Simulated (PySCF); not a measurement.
## C$_{4}$H$_{8}$BF: geometry relaxation

System: C$_{4}$H$_{8}$BF.
Method: PBE0-D3(BJ)/def2-SVP geometry optimisation, gas phase (PySCF 2.14.0).

It belongs to a series of runs on one base structure; here: H on C replaced by BMe2.

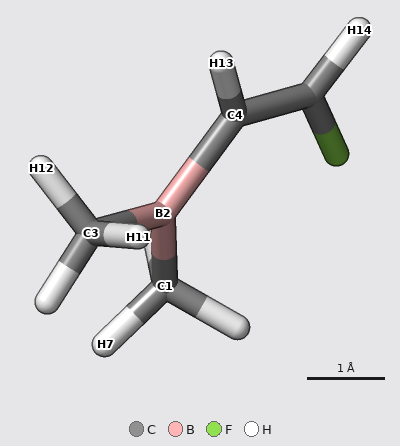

**Figure 1.** The input geometry (stick view, seen at a tilt; atoms are numbered from 1 in the order of the input). Bond lengths as drawn: B–C 1.57 to 1.60 Å, C–C 1.32 Å, C–F 1.33 Å and C–H 1.06 to 1.11 Å.

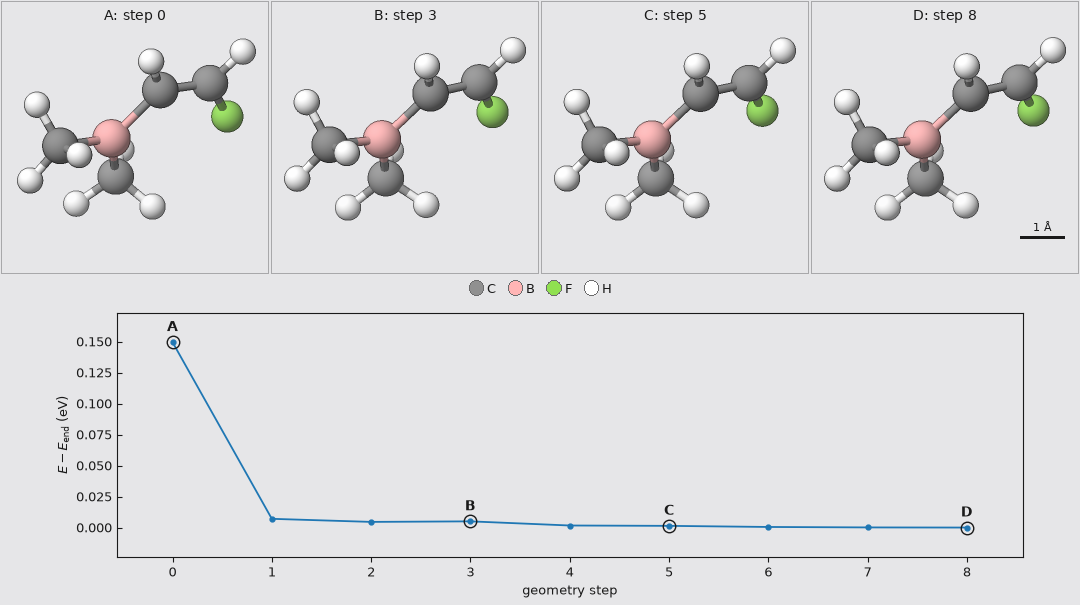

**Figure 2.** Frames of the relaxation (ball-and-stick view, seen at a tilt) above the curves, on which the letters mark them (steps are counted from 0).

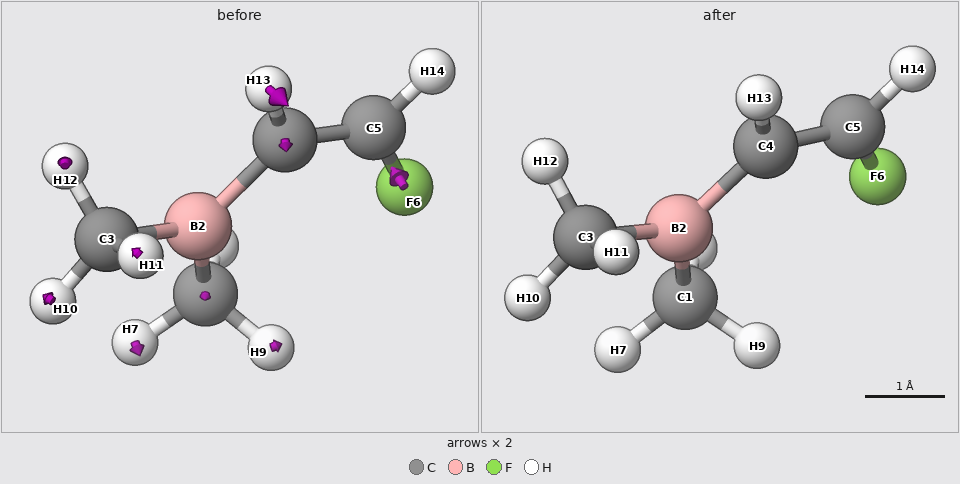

**Figure 3.** Before (left) and after (right) the relaxation, at one scale (ball-and-stick view, seen at a tilt). The pink arrows give the displacements, magnified 2 times. H13 moves most after the best rigid fit: 0.21 Å. Largest moves by element: H 0.21 Å, F 0.20 Å, C 0.09 Å, B 0.04 Å. Among the contacts that change: C4–H13 1.058 → 1.096 Å, B2–C4 1.599 → 1.563 Å, C1–H8 1.073 → 1.103 Å, C4–C5 1.316 → 1.337 Å. Among the angles that change: C5–C4–H13 118.4° → 113.1°, H8–C1–H9 108.8° → 104.4°, B2–C4–H13 116.0° → 119.8°. Over 8 geometry steps the energy falls by 0.150 eV. Largest force component: 2.7 eV/Å at the start, 0.0099 eV/Å at the end. (Atoms are counted from 1 in the order of the input.)

These pictures come from the run below.

### The input
```
{"job": {"xc": "PBE0", "basis": "def2-SVP", "d3": "d3bj", "grid": 1, "shake": 0.01, "kind": "geom"}, "charge": 0, "multiplicity": 1}
C     -1.208800    -1.023760     0.072290
B     -0.287790     0.247520    -0.042540
C     -0.856580     1.726580    -0.029130
C      1.297720     0.084870    -0.165460
C      1.967420    -1.036180    -0.003830
F      1.415060    -2.209190     0.307990
H     -2.278250    -0.758270     0.018890
H     -1.000790    -1.735480    -0.703760
H     -1.056410    -1.502580     1.035310
H     -1.915990     1.797540     0.116960
H     -0.377740     2.309200     0.781420
H     -0.574570     2.240680    -0.942210
H      1.838290     0.964260    -0.398460
H      3.031270    -1.120270    -0.055220
```

The first line tells a small driver script what to run in PySCF; the rest is the geometry in Å.

Launched with:
```bash
OMP_NUM_THREADS=1 python <driver script> task.json out
```

### Log
```
step   0  E = -281.39308449  max force = 0.051997
step   1  E = -281.39832013  max force = 0.004078
step   2  E = -281.39841159  max force = 0.005680
step   3  E = -281.39839533  max force = 0.005338
step   4  E = -281.39851838  max force = 0.002828
step   5  E = -281.39852890  max force = 0.001796
step   6  E = -281.39856174  max force = 0.001599
step   7  E = -281.39857512  max force = 0.000810
step   8  E = -281.39857922  max force = 0.000192
optimisation converged
```

### Trajectory as extended XYZ (Å, eV, eV/Å), 9 frames, from step=0 to step=8
```
14
Properties=species:S:1:pos:R:3:forces:R:3 step=0 energy=-7657.09584
C    -1.2088   -1.0238    0.0723   -0.7270   1.3310   0.1219
B    -0.2878    0.2475   -0.0425    0.6849  -0.0345   0.0391
C    -0.8566    1.7266   -0.0291    0.9311  -0.5537   0.6300
C     1.2977    0.0849   -0.1655   -2.6738  -0.0079   0.1039
C     1.9674   -1.0362   -0.0038   -0.1038  -0.8119   0.3588
F     1.4151   -2.2092    0.3080   -0.0148   0.2076  -0.1046
H    -2.2782   -0.7583    0.0189    0.0466  -0.0274  -0.0173
H    -1.0008   -1.7355   -0.7038    0.3067  -0.8019  -0.5685
H    -1.0564   -1.5026    1.0353    0.2373  -0.4012   0.4467
H    -1.9160    1.7975    0.1170   -1.0145   0.0453  -0.0048
H    -0.3777    2.3092    0.7814    0.0695  -0.0695  -0.0540
H    -0.5746    2.2407   -0.9422    0.1182   0.3154  -0.5947
H     1.8383    0.9643   -0.3985    1.0579   0.9912  -0.2450
H     3.0313   -1.1203   -0.0552    1.0818  -0.1825  -0.1116
14
Properties=species:S:1:pos:R:3:forces:R:3 step=1 energy=-7657.23831
C    -1.2048   -0.9911    0.1944    0.0637  -0.1060  -0.0318
B    -0.2704    0.2566   -0.0120   -0.0054   0.0203  -0.0630
C    -0.8477    1.7107   -0.1913   -0.1630   0.0944   0.0298
C     1.2847    0.1218   -0.0569    0.1431   0.2061  -0.0706
C     2.0038   -0.9973    0.0817    0.0922   0.0449  -0.1353
F     1.4570   -2.1893    0.2691   -0.0067  -0.1047   0.0868
H    -2.2738   -0.7483    0.1533   -0.0892   0.0230  -0.0146
H    -0.9861   -1.7653   -0.5658   -0.0153   0.0528   0.1153
H    -1.0008   -1.4765    1.1668    0.0419   0.0064  -0.0719
H    -1.9432    1.7921   -0.0949    0.1039  -0.0220  -0.0478
H    -0.3893    2.3826    0.5542    0.0343   0.0455   0.0566
H    -0.5512    2.1415   -1.1667    0.0005  -0.0926   0.0205
H     1.8926    1.0245   -0.2355   -0.0583  -0.2097   0.0998
H     3.1014   -1.0707    0.0365   -0.1418   0.0416   0.0262
14
Properties=species:S:1:pos:R:3:forces:R:3 step=2 energy=-7657.24080
C    -1.2040   -0.9885    0.1868   -0.0201   0.0081  -0.0288
B    -0.2735    0.2631   -0.0194    0.0146   0.0497  -0.0013
C    -0.8478    1.7209   -0.1867   -0.0366   0.0370   0.0773
C     1.2821    0.1200   -0.0690   -0.1649  -0.1029  -0.0051
C     1.9870   -1.0072    0.0731    0.2921   0.0227   0.1137
F     1.4664   -2.2041    0.3107   -0.1583   0.0880  -0.0646
H    -2.2774   -0.7509    0.1561    0.0095  -0.0047  -0.0032
H    -0.9875   -1.7602   -0.5718   -0.0063  -0.0094   0.0154
H    -0.9829   -1.4771    1.1519    0.0196   0.0046  -0.0028
H    -1.9408    1.8030   -0.0974    0.0102  -0.0062  -0.0171
H    -0.3865    2.3929    0.5607   -0.0057  -0.0088  -0.0165
H    -0.5476    2.1409   -1.1638    0.0147  -0.0307  -0.0167
H     1.9033    1.0093   -0.2328    0.0189  -0.0646  -0.0230
H     3.0815   -1.0708    0.0345    0.0123   0.0170  -0.0271
14
Properties=species:S:1:pos:R:3:forces:R:3 step=3 energy=-7657.24036
C    -1.1968   -0.9876    0.1840   -0.0959   0.0889  -0.0266
B    -0.2709    0.2679   -0.0222    0.0170   0.0053   0.0360
C    -0.8473    1.7261   -0.1836    0.0700  -0.0094   0.0868
C     1.2852    0.1192   -0.0732    0.0052   0.0094  -0.0203
C     1.9866   -1.0091    0.0720   -0.2745   0.0220   0.1746
F     1.4077   -2.1785    0.3161    0.1641  -0.1065  -0.0716
H    -2.2732   -0.7562    0.1597    0.0604  -0.0116   0.0070
H    -0.9802   -1.7594   -0.5714    0.0043  -0.0415  -0.0434
H    -0.9623   -1.4755    1.1451    0.0021   0.0010   0.0382
H    -1.9391    1.8053   -0.1028   -0.0501  -0.0002   0.0069
H    -0.3875    2.4015    0.5632   -0.0267  -0.0350  -0.0575
H    -0.5430    2.1346   -1.1634    0.0217   0.0180  -0.0363
H     1.9154    0.9980   -0.2310    0.0508   0.1153  -0.0734
H     3.0777   -1.0951    0.0401    0.0516  -0.0558  -0.0204
14
Properties=species:S:1:pos:R:3:forces:R:3 step=4 energy=-7657.24371
C    -1.2041   -0.9842    0.1840   -0.0379   0.0395  -0.0283
B    -0.2721    0.2666   -0.0216    0.0074  -0.0014   0.0323
C    -0.8465    1.7250   -0.1840    0.0460  -0.0030   0.0535
C     1.2837    0.1153   -0.0713   -0.0122  -0.0223  -0.0110
C     1.9901   -1.0108    0.0737   -0.1278   0.0222   0.1454
F     1.4339   -2.1917    0.3144    0.0539  -0.0328  -0.0673
H    -2.2785   -0.7479    0.1584    0.0350  -0.0078   0.0062
H    -0.9902   -1.7581   -0.5713    0.0010  -0.0259  -0.0260
H    -0.9730   -1.4725    1.1463    0.0003   0.0033   0.0277
H    -1.9390    1.8055   -0.1038   -0.0260  -0.0013   0.0033
H    -0.3869    2.3999    0.5621   -0.0142  -0.0147  -0.0363
H    -0.5408    2.1333   -1.1640    0.0150   0.0113  -0.0219
H     1.9130    0.9965   -0.2298    0.0277   0.0624  -0.0580
H     3.0827   -1.0857    0.0396    0.0318  -0.0294  -0.0198
14
Properties=species:S:1:pos:R:3:forces:R:3 step=5 energy=-7657.24399
C    -1.1984   -0.9829    0.1876   -0.0118   0.0003  -0.0221
B    -0.2702    0.2703   -0.0177    0.0060   0.0348  -0.0124
C    -0.8424    1.7282   -0.1874   -0.0248  -0.0074   0.0101
C     1.2842    0.1208   -0.0636   -0.0337  -0.0635   0.0134
C     1.9748   -1.0145    0.0864    0.0856   0.0051  -0.0924
F     1.4130   -2.2003    0.2836   -0.0048   0.0308   0.0406
H    -2.2723   -0.7507    0.1589   -0.0104   0.0056   0.0053
H    -0.9801   -1.7601   -0.5649   -0.0056   0.0104   0.0105
H    -0.9687   -1.4657    1.1540   -0.0066   0.0056   0.0003
H    -1.9360    1.8090   -0.1107    0.0018   0.0059  -0.0027
H    -0.3853    2.4067    0.5548    0.0030   0.0052  -0.0013
H    -0.5330    2.1322   -1.1691    0.0022  -0.0064  -0.0012
H     1.9187    0.9999   -0.2297   -0.0038  -0.0235   0.0311
H     3.0678   -1.1016    0.0505    0.0028  -0.0029   0.0210
14
Properties=species:S:1:pos:R:3:forces:R:3 step=6 energy=-7657.24489
C    -1.2046   -0.9807    0.1871    0.0015  -0.0054  -0.0184
B    -0.2708    0.2685   -0.0176    0.0002   0.0109  -0.0070
C    -0.8418    1.7269   -0.1873   -0.0062  -0.0015   0.0100
C     1.2839    0.1157   -0.0628   -0.0098  -0.0250   0.0062
C     1.9827   -1.0147    0.0862    0.0253  -0.0017  -0.0822
F     1.4267   -2.2029    0.2846   -0.0051   0.0096   0.0402
H    -2.2776   -0.7437    0.1577   -0.0050   0.0036   0.0049
H    -0.9893   -1.7588   -0.5650   -0.0026   0.0041   0.0053
H    -0.9778   -1.4643    1.1538   -0.0046   0.0040   0.0033
H    -1.9354    1.8087   -0.1110    0.0027   0.0027  -0.0024
H    -0.3844    2.4052    0.5550    0.0029   0.0060  -0.0029
H    -0.5318    2.1303   -1.1689    0.0022  -0.0036  -0.0021
H     1.9162    0.9961   -0.2286   -0.0004  -0.0037   0.0261
H     3.0761   -1.0953    0.0498   -0.0012   0.0001   0.0191
14
Properties=species:S:1:pos:R:3:forces:R:3 step=7 energy=-7657.24525
C    -1.2092   -0.9785    0.1837    0.0053  -0.0062  -0.0122
B    -0.2711    0.2678   -0.0198    0.0008   0.0039   0.0059
C    -0.8382    1.7279   -0.1869   -0.0037   0.0014   0.0073
C     1.2834    0.1108   -0.0664   -0.0034  -0.0108  -0.0039
C     1.9837   -1.0187    0.0826    0.0206   0.0130   0.0417
F     1.4304   -2.2039    0.3047   -0.0148  -0.0007  -0.0179
H    -2.2813   -0.7373    0.1557   -0.0039   0.0020  -0.0001
H    -0.9973   -1.7567   -0.5692   -0.0023   0.0002   0.0040
H    -0.9839   -1.4635    1.1501   -0.0015   0.0053   0.0001
H    -1.9315    1.8128   -0.1089    0.0044   0.0016  -0.0025
H    -0.3779    2.4050    0.5548    0.0039   0.0047  -0.0020
H    -0.5286    2.1311   -1.1688    0.0008  -0.0042  -0.0018
H     1.9160    0.9917   -0.2288   -0.0015  -0.0090  -0.0113
H     3.0774   -1.0973    0.0500   -0.0047  -0.0014  -0.0071
14
Properties=species:S:1:pos:R:3:forces:R:3 step=8 energy=-7657.24536
C    -1.2118   -0.9756    0.1830   -0.0001  -0.0005  -0.0099
B    -0.2707    0.2686   -0.0197    0.0006  -0.0029   0.0034
C    -0.8341    1.7300   -0.1882    0.0036  -0.0007   0.0078
C     1.2833    0.1074   -0.0647    0.0032  -0.0006  -0.0007
C     1.9819   -1.0227    0.0868   -0.0047  -0.0011   0.0094
F     1.4250   -2.2073    0.3037   -0.0045  -0.0002  -0.0020
H    -2.2835   -0.7323    0.1537   -0.0001   0.0011  -0.0001
H    -1.0007   -1.7555   -0.5681   -0.0008  -0.0006   0.0009
H    -0.9885   -1.4594    1.1504   -0.0021   0.0033   0.0031
H    -1.9271    1.8178   -0.1114    0.0004   0.0021  -0.0004
H    -0.3722    2.4078    0.5520    0.0022   0.0016  -0.0046
H    -0.5229    2.1296   -1.1710    0.0009  -0.0011  -0.0036
H     1.9181    0.9862   -0.2281    0.0013   0.0019  -0.0036
H     3.0754   -1.1036    0.0543    0.0002  -0.0024   0.0003
```

### Results in brief

```json
{"quantity": "outcome", "value": "converged"}
{"quantity": "total energy", "value": "−281.398579 hartree"}
{"quantity": "dipole moment", "value": "1.27 D"}
{"quantity": "point group", "value": "C1"}
{"quantity": "hardware", "value": "1 CPU thread, shared host"}
{"quantity": "wall time", "value": "42 s"}
{"quantity": "peak memory", "value": "0.5 GiB"}
```

Hardware: one thread of Intel Xeon Platinum 8488C. The machine was shared with other jobs.
